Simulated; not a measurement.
# STM images of Au(331)

Constant-current images of Au(331), simulated with PBE, 22 × 10 k-points in the plane, at a sample bias of −1.2 V and +1.2 V. Heights count from the topmost atom.

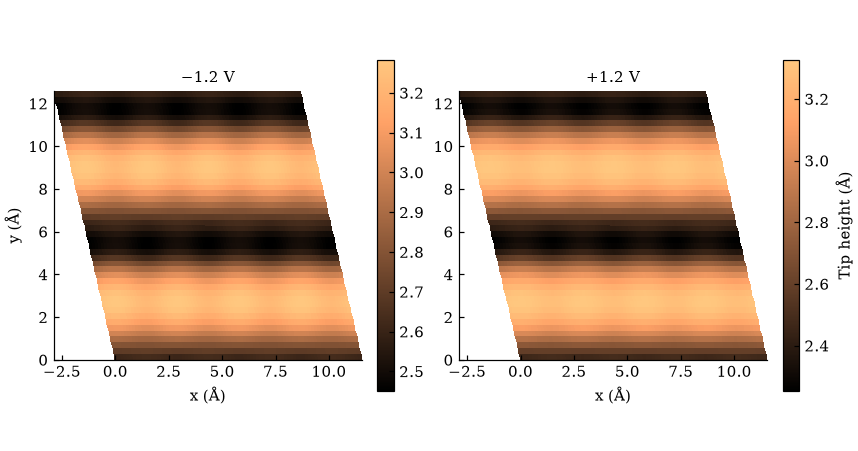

At −1.2 V, where electrons tunnel out of filled states of the sample, the tip stands highest along rows of Au atoms, the edges of this face's steps, and its height varies by 0.83 Å. At +1.2 V, where electrons tunnel into empty states of the sample, the tip stands highest along rows of Au atoms, the edges of this face's steps, and its height varies by 1.08 Å. Both polarities show the maximum at the same kind of site. The images rest on the density of states at the tip's centre (Tersoff–Hamann), without a real tip's shape or forces.

Run time: 5 min on 4 threads of Arm Neoverse V1, shared host (SCF and DOS, PBE, Au, 10 atoms, k-mesh 22×10×1, cutoff 420 eV).
